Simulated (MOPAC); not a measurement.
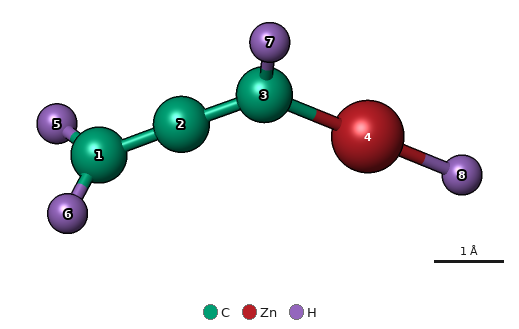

Figure 1. The input geometry (ball-and-stick view, seen at a tilt; atoms are numbered from 1 in the order of the input). Sticks mark near contacts. Bond lengths as drawn: C–C 1.32 Å, C–H 1.08 to 1.10 Å, C–Zn 1.83 Å and H–Zn 1.67 Å.

# Frequency calculation of C3H4Zn (part 1 of 2)

- system: C3H4Zn, SMILES C=C=[CH][ZnH]
- method: PM6-DH+, closed shell, dispersion DH+ (MOPAC 23.2.5)

The geometry was optimised with PM6-DH+.

### Input file (job.mop)
```
PM6-DH+ THERMO(298,398,100) FORCE SINGLET THREADS=1 AUX(PRECISION=6)


C -0.458193 1 1.730556 1 -0.299749 1
C 0.189063 1 0.595145 1 -0.104188 1
C 0.815324 1 -0.550677 1 0.093061 1
Zn -0.075749 1 -2.123988 1 0.372552 1
H -0.748208 1 2.081182 1 -1.276460 1
H -0.740334 1 2.392411 1 0.502351 1
H 1.919101 1 -0.534102 1 0.084937 1
H -0.891585 1 -3.557852 1 0.627308 1
```

Command:
```bash
mopac job.mop
```

### The program's output
```
MOPAC v23.2.5
PM6-DH+ CALCULATION RESULTS

 *  PM6-DH+    - CORRECT DISPERSION AND HYDROGEN BOND TERMS USING PM6-DH+
 *  SINGLET    - SPIN STATE DEFINED AS A SINGLET
 *  FORCE      - FORCE CALCULATION SPECIFIED
 *  THREADS=1  - MULTI-THREADING NOT USED
 *  AUX        - OUTPUT AUXILIARY INFORMATION
 *  THERMO     - THERMODYNAMIC QUANTITIES TO BE CALCULATED
PM6-DH+ THERMO(298,398,100) FORCE SINGLET THREADS=1 AUX(PRECISION=6)

   ATOM   CHEMICAL          X               Y               Z
  NUMBER   SYMBOL      (ANGSTROMS)     (ANGSTROMS)     (ANGSTROMS)

     1       C         -0.45819300  *   1.73055600  *  -0.29974900  *
     2       C          0.18906300  *   0.59514500  *  -0.10418800  *
     3       C          0.81532400  *  -0.55067700  *   0.09306100  *
     4      Zn         -0.07574900  *  -2.12398800  *   0.37255200  *
     5       H         -0.74820800  *   2.08118200  *  -1.27646000  *
     6       H         -0.74033400  *   2.39241100  *   0.50235100  *
     7       H          1.91910100  *  -0.53410200  *   0.08493700  *
     8       H         -0.89158500  *  -3.55785200  *   0.62730800  *

          CARTESIAN COORDINATES

    NO.       ATOM           X           Y           Z

     1         C         -0.4582      1.7306     -0.2997
     2         C          0.1891      0.5951     -0.1042
     3         C          0.8153     -0.5507      0.0931
     4        Zn         -0.0757     -2.1240      0.3726
     5         H         -0.7482      2.0812     -1.2765
     6         H         -0.7403      2.3924      0.5024
     7         H          1.9191     -0.5341      0.0849
     8         H         -0.8916     -3.5579      0.6273

 "Third-Generation Hydrogen-Bonding Corrections for Semiempirical QM Methods and Force Fields"

           Empirical Formula: C3 H4 Zn  =     8 atoms

      MOLECULAR POINT GROUP   :   Cs

 SINGLET STATE CALCULATION

      RHF CALCULATION, NO. OF DOUBLY OCCUPIED LEVELS = 9

          *********************************************
          *                                           *
          *                 WARNING                   *
          *                                           *
          *********************************************

          Dispersion parameters missing for Zinc

          *********************************************
          *                                           *
          *              END OF WARNING               *
          *                                           *
          *********************************************

          HEAT OF FORMATION =      65.611354 KCALS/MOLE

          CARTESIAN COORDINATE DERIVATIVES

   NUMBER  ATOM         X            Y            Z

     1       C     -0.020476    -0.028059    -0.003621
     2       C     -0.001842    -0.008765     0.001388
     3       C      0.012059     0.048837     0.011597
     4      Zn      0.012574    -0.006557    -0.003728
     5       H      0.013918     0.001529     0.002761
     6       H     -0.011302     0.008684    -0.008485
     7       H     -0.003175    -0.000163     0.000164
     8       H     -0.001753    -0.015506    -0.000077

 DIPOLE           X         Y         Z       TOTAL
 POINT-CHG.     1.919     1.648    -0.016     2.529
 HYBRID        -0.622    -0.931     0.009     1.119
 SUM            1.297     0.717    -0.007     1.482

          GRADIENT NORM =   0.07010

          MOLECULAR WEIGHT =  105.44

          ROTATIONAL CONSTANTS IN CM(-1)

          A =    0.90968873   B =    0.07008356   C =    0.06590663

           PRINCIPAL MOMENTS OF INERTIA IN UNITS OF 10**(-40)*GRAM-CM**2

          A =       30.7718   B =      399.4197   C =      424.7335

          ORIENTATION OF MOLECULE IN FORCE CALCULATION

    NO.       ATOM         X         Y         Z

     1          C      -2.7445   -1.0038    0.0097
     2          C      -1.4230   -1.0038    0.0097
     3          C      -0.1026   -0.9803    0.0097
     4         Zn       0.8541    0.5791   -0.0056
     5          H      -3.3323   -0.9974    0.9127
     6          H      -3.3326   -1.0146   -0.8931
     7          H       0.4226   -1.9513    0.0191
     8          H       1.7242    2.0036   -0.0196

    FIRST DERIVATIVES WILL BE USED IN THE CALCULATION OF SECOND DERIVATIVES

          ESTIMATED TIME TO COMPLETE CALCULATION =        0.19 SECONDS

    FOR POINT-GROUP Cs   THERE ARE   2 UNIQUE SYMMETRY FUNCTIONS.

 STEP:   1 TIME =     0.00 SECS, INTEGRAL =      0.00 TIME LEFT: 172799.99
 STEP:   2 TIME =     0.00 SECS, INTEGRAL =      0.01 TIME LEFT: 172799.99
 STEP:   3 TIME =     0.00 SECS, INTEGRAL =      0.01 TIME LEFT: 172799.98
 STEP:   4 TIME =     0.00 SECS, INTEGRAL =      0.02 TIME LEFT: 172799.98
 STEP:   5 TIME =     0.00 SECS, INTEGRAL =      0.02 TIME LEFT: 172799.98
 STEP:   6 TIME =     0.00 SECS, INTEGRAL =      0.02 TIME LEFT: 172799.98
 STEP:   7 TIME =     0.00 SECS, INTEGRAL =      0.02 TIME LEFT: 172799.98
 STEP:   8 TIME =     0.00 SECS, INTEGRAL =      0.02 TIME LEFT: 172799.98
 STEP:   9 TIME =     0.00 SECS, INTEGRAL =      0.02 TIME LEFT: 172799.97
 STEP:  10 TIME =     0.00 SECS, INTEGRAL =      0.03 TIME LEFT: 172799.97
 STEP:  11 TIME =     0.00 SECS, INTEGRAL =      0.03 TIME LEFT: 172799.96
 STEP:  12 TIME =     0.00 SECS, INTEGRAL =      0.04 TIME LEFT: 172799.96
 STEP:  13 TIME =     0.00 SECS, INTEGRAL =      0.04 TIME LEFT: 172799.96
 STEP:  14 TIME =     0.00 SECS, INTEGRAL =      0.04 TIME LEFT: 172799.95
 STEP:  15 TIME =     0.00 SECS, INTEGRAL =      0.05 TIME LEFT: 172799.95
 STEP:  16                       INTEGRAL =      0.05 TIME LEFT: 172799.95
 STEP:  17                       INTEGRAL =      0.05 TIME LEFT: 172799.95
 STEP:  18                       INTEGRAL =      0.05 TIME LEFT: 172799.95
 STEP:  19 TIME =     0.00 SECS, INTEGRAL =      0.05 TIME LEFT: 172799.95
 STEP:  20 TIME =     0.00 SECS, INTEGRAL =      0.05 TIME LEFT: 172799.95
 STEP:  21 TIME =     0.00 SECS, INTEGRAL =      0.05 TIME LEFT: 172799.94
 STEP:  22 TIME =     0.00 SECS, INTEGRAL =      0.06 TIME LEFT: 172799.94
 STEP:  23 TIME =     0.00 SECS, INTEGRAL =      0.06 TIME LEFT: 172799.93
 STEP:  24 TIME =     0.00 SECS, INTEGRAL =      0.06 TIME LEFT: 172799.93

(To convert to Hartree/Bohr^2, multiply by (10^(-21) x N x a0^2)/(4.184 x 627.51) =  0.0642)

           FORCE MATRIX IN MILLIDYNES/ANGSTROM

                  C  1       C  2       C  3      Zn  4       H  5       H  6
 ------------------------------------------------------------------------------
     C    1  56.299799
     C    2  52.364841 108.640324
     C    3   0.966160  54.039714  56.547625
    Zn    4   0.080878   0.605110   1.671024   5.484562
     H    5   3.583366   0.809495   0.113969   0.029258   4.320520
     H    6   3.583563   0.809276   0.114411   0.029134   0.445299   4.320520
     H    7   0.060372   0.833491   3.419485   0.473723   0.080617   0.080599
     H    8   0.006713   0.013756   0.128004   3.077052   0.002351   0.002160

                  H  7       H  8
 ------------------------------
     H    7   4.196184
     H    8   0.005553   3.015823

          HEAT OF FORMATION =      65.611354 KCALS/MOLE

          ZERO POINT ENERGY      37.036 KCAL/MOL

           NORMAL COORDINATE ANALYSIS (Total motion = 1 Angstrom)

   Root No.       1         2         3         4         5         6         7         8

                 1 A'      1 A"      2 A"      2 A'      3 A'      3 A"      4 A'      4 A"

                 135.3     330.4     383.1     391.4     410.8     443.5     608.1     842.5

           1    0.0717    0.0000    0.0000   -0.0103    0.0485    0.0000    0.0201   -0.0000
           2    0.1132   -0.0003   -0.0001    0.0322   -0.0289    0.0000    0.0301    0.0001
           3   -0.0011   -0.0332   -0.0062   -0.0003    0.0003    0.0018   -0.0003    0.0130
           4    0.0717   -0.0000   -0.0000   -0.0099    0.0472    0.0000    0.0188   -0.0000
           5   -0.0223    0.0010    0.0006   -0.1155    0.1280   -0.0005   -0.1035    0.0001
           6    0.0002    0.1044    0.0572    0.0011   -0.0013   -0.0468    0.0010    0.0137
           7    0.0725    0.0000    0.0000   -0.0118    0.0478   -0.0000    0.0119    0.0000
           8   -0.0749   -0.0000   -0.0003   -0.0310    0.0452    0.0008    0.2230   -0.0008
           9    0.0007   -0.0051   -0.0267    0.0003   -0.0004    0.0804   -0.0022   -0.0809
          10   -0.0405   -0.0000    0.0000   -0.0023   -0.0336    0.0000   -0.0119   -0.0000
          11   -0.0081   -0.0000   -0.0001    0.0224   -0.0195   -0.0001   -0.0342    0.0000
          12    0.0001   -0.0041   -0.0110   -0.0002    0.0002   -0.0130    0.0003    0.0027
          13    0.0718   -0.1370   -0.0696   -0.0111    0.0518    0.0657    0.0226   -0.0433
          14    0.1674   -0.2276    0.1623    0.0851   -0.0880   -0.2525    0.0666   -0.1650
          15   -0.0016   -0.1255   -0.0557   -0.0015    0.0028    0.0503    0.0013   -0.0191
          16    0.0718    0.1371    0.0696   -0.0111    0.0518   -0.0657    0.0226    0.0433
          17    0.1674    0.2251   -0.1633    0.0851   -0.0881    0.2535    0.0666    0.1646
          18   -0.0017   -0.1300   -0.0525   -0.0001   -0.0011    0.0453   -0.0026   -0.0223
          19    0.0747    0.0000   -0.0000    0.0678   -0.0195   -0.0000    0.2143   -0.0000
          20   -0.0659   -0.0020    0.0004    0.0140    0.0044    0.0003    0.2952    0.0052
          21    0.0006   -0.2061    0.0412   -0.0002   -0.0000    0.0316   -0.0029    0.5285
          22   -0.1676    0.0000   -0.0000    0.4823    0.3874   -0.0000   -0.0933    0.0000
          23    0.0693   -0.0006    0.0048   -0.2719   -0.2800    0.0029    0.0067   -0.0002
          24   -0.0007   -0.0594    0.4874    0.0027    0.0028    0.2949   -0.0001   -0.0177

   Root No.       9        10        11        12        13        14        15        16

                 5 A"      5 A'      6 A'      7 A'      8 A'      9 A'      6 A"     10 A'

                 961.4     968.6    1083.5    1262.0    2270.8    2571.6    2734.1    2737.4

           1   -0.0000    0.0008   -0.0201   -0.0190    0.0016    0.0731    0.0000   -0.0063
           2    0.0009   -0.0992   -0.0069   -0.0006    0.0001   -0.0002   -0.0006   -0.0000
           3    0.0956    0.0010    0.0001    0.0000   -0.0000    0.0000   -0.0585    0.0000
           4    0.0000    0.0007   -0.0162   -0.0213    0.0004   -0.0043    0.0000    0.0159
           5   -0.0008    0.0233    0.0506    0.0036   -0.0001    0.0001   -0.0000   -0.0026
           6   -0.0820   -0.0002   -0.0005   -0.0000    0.0000    0.0000   -0.0041    0.0000
           7   -0.0000    0.0011   -0.0141   -0.0257   -0.0007   -0.0777    0.0000    0.0322
           8    0.0002    0.0047   -0.0602   -0.0071    0.0022   -0.0226   -0.0000   -0.0275
           9    0.0196   -0.0000    0.0006    0.0001   -0.0000    0.0002   -0.0002    0.0003
          10   -0.0000   -0.0002    0.0014    0.0004   -0.0081    0.0001   -0.0000   -0.0002
          11   -0.0000    0.0000   -0.0019    0.0001   -0.0133   -0.0002    0.0000   -0.0006
          12   -0.0002    0.0000    0.0000   -0.0000    0.0001    0.0000    0.0000    0.0000
          13   -0.3428   -0.0009   -0.0625    0.3617    0.0002    0.1310   -0.2819   -0.1281
          14    0.0070    0.4265   -0.0071    0.0033   -0.0000   -0.0015    0.0028    0.0018
          15   -0.1747   -0.0039   -0.0270    0.2465   -0.0013   -0.2204    0.3739    0.1991
          16    0.3429   -0.0009   -0.0625    0.3617    0.0002    0.1310    0.2818   -0.1280
          17   -0.0105    0.4265   -0.0066   -0.0016    0.0000    0.0029    0.0045   -0.0021
          18   -0.1745   -0.0045    0.0271   -0.2464    0.0013    0.2204    0.3740   -0.1991
          19    0.0000   -0.0167    0.6391    0.0409   -0.0004   -0.1612    0.0000   -0.2332
          20   -0.0003   -0.0059    0.3344    0.0361   -0.0001    0.2833    0.0000    0.3965
          21   -0.0313    0.0000   -0.0032   -0.0004    0.0000   -0.0028    0.0005   -0.0039
          22   -0.0000    0.0013   -0.0017   -0.0010    0.5092   -0.0024   -0.0000    0.0011
          23    0.0000   -0.0009    0.0026    0.0021    0.8339   -0.0012    0.0000    0.0005
          24    0.0017    0.0000   -0.0000   -0.0000   -0.0082    0.0000   -0.0001    0.0000

   Root No.      17        18

                11 A'     12 A'

                2991.0    4781.3

           1    0.1229   -0.2315
           2    0.0001   -0.0001
           3    0.0000   -0.0000
           4    0.0056    0.4711
           5    0.0029    0.0040
           6   -0.0000    0.0000
           7   -0.1100   -0.2396
           8    0.0080   -0.0018
           9   -0.0001   -0.0000
          10    0.0002   -0.0001
          11    0.0004   -0.0001
          12   -0.0000   -0.0000
          13   -0.1642    0.0041
          14    0.0015   -0.0001
          15    0.2367   -0.0172
          16   -0.1642    0.0040
          17   -0.0031    0.0003
          18   -0.2367    0.0172
          19    0.0940   -0.0033
          20   -0.1548   -0.0208
          21    0.0015    0.0002
          22   -0.0025   -0.0012
          23   -0.0013    0.0007
          24    0.0000    0.0000

           MASS-WEIGHTED COORDINATE ANALYSIS (NORMAL COORDINATES)

   Root No.       1         2         3         4         5         6         7         8

                 1 A'      1 A"      2 A"      2 A'      3 A'      3 A"      4 A'      4 A"

                 135.3     330.4     383.1     391.4     410.8     443.5     608.1     842.5

           1    0.3118    0.0000    0.0000   -0.0480    0.2060    0.0000    0.0703   -0.0000
           2    0.4922   -0.0019   -0.0003    0.1506   -0.1230    0.0001    0.1049    0.0007
           3   -0.0048   -0.1900   -0.0352   -0.0015    0.0012    0.0105   -0.0010    0.0692
           4    0.3116   -0.0001   -0.0000   -0.0464    0.2008    0.0000    0.0656   -0.0000
           5   -0.0971    0.0059    0.0032   -0.5397    0.5441   -0.0027   -0.3612    0.0007
           6    0.0010    0.5982    0.3277    0.0053   -0.0053   -0.2755    0.0036    0.0730
           7    0.3153    0.0000    0.0000   -0.0551    0.2032   -0.0000    0.0415    0.0000
           8   -0.3258   -0.0003   -0.0015   -0.1450    0.1923    0.0047    0.7782   -0.0042
           9    0.0032   -0.0290   -0.1528    0.0014   -0.0018    0.4737   -0.0077   -0.4303
          10   -0.4103   -0.0000    0.0000   -0.0247   -0.3336    0.0000   -0.0969   -0.0000
          11   -0.0826   -0.0005   -0.0014    0.2437   -0.1938   -0.0018   -0.2783    0.0003
          12    0.0008   -0.0552   -0.1464   -0.0024    0.0019   -0.1789    0.0027    0.0337
          13    0.0904   -0.2274   -0.1154   -0.0150    0.0638    0.1121    0.0229   -0.0668
          14    0.2108   -0.3776    0.2691    0.1151   -0.1084   -0.4310    0.0674   -0.2542
          15   -0.0020   -0.2083   -0.0924   -0.0021    0.0034    0.0859    0.0014   -0.0294
          16    0.0904    0.2274    0.1154   -0.0150    0.0638   -0.1121    0.0229    0.0668
          17    0.2108    0.3735   -0.2708    0.1152   -0.1085    0.4326    0.0673    0.2536
          18   -0.0021   -0.2156   -0.0871   -0.0002   -0.0013    0.0774   -0.0027   -0.0344
          19    0.0941    0.0000   -0.0000    0.0918   -0.0241   -0.0000    0.2167   -0.0001
          20   -0.0829   -0.0034    0.0007    0.0189    0.0054    0.0005    0.2984    0.0080
          21    0.0008   -0.3420    0.0683   -0.0002   -0.0000    0.0538   -0.0029    0.8142
          22   -0.2111    0.0000   -0.0001    0.6529    0.4772   -0.0000   -0.0943    0.0000
          23    0.0873   -0.0010    0.0080   -0.3681   -0.3449    0.0050    0.0067   -0.0003
          24   -0.0009   -0.0986    0.8083    0.0037    0.0034    0.5033   -0.0001   -0.0272

   Root No.       9        10        11        12        13        14        15        16

                 5 A"      5 A'      6 A'      7 A'      8 A'      9 A'      6 A"     10 A'

                 961.4     968.6    1083.5    1262.0    2270.8    2571.6    2734.1    2737.4
```

Run time: the MOPAC run behind this (8 atoms in its input) took 0.12 s on one thread of Intel Xeon Platinum 8375C (Ice Lake). The host was shared, so the time is rough.
